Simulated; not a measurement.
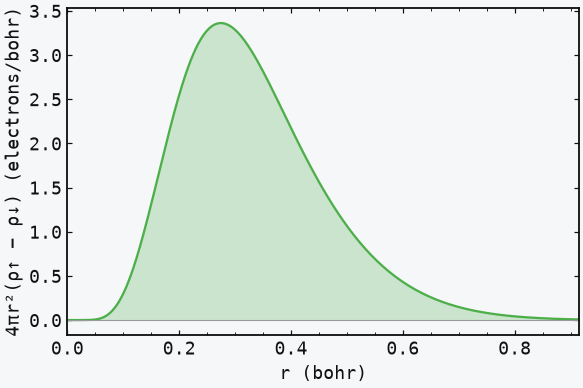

The neptunium ion Np²⁴⁺; electrons: [Xe] 4f13 6s2 (high spin). Computed with the in-house radial solver: scalar-relativistic Kohn-Sham, r2SCAN, spin-polarised, spherical densities, finite nucleus.

The plot shows the radial spin density.

Q: Read the plot.

Answer: The curve integrates to 1 unpaired electron, held by 4f (+1). Its largest value, 3.36 electrons/bohr, lies near r = 0.27 bohr. Regions of the opposite sign are negligible.

Timing: the run behind this needed 0.33 s (wall time) on one thread of Arm Neoverse N1. The host was shared with other jobs.
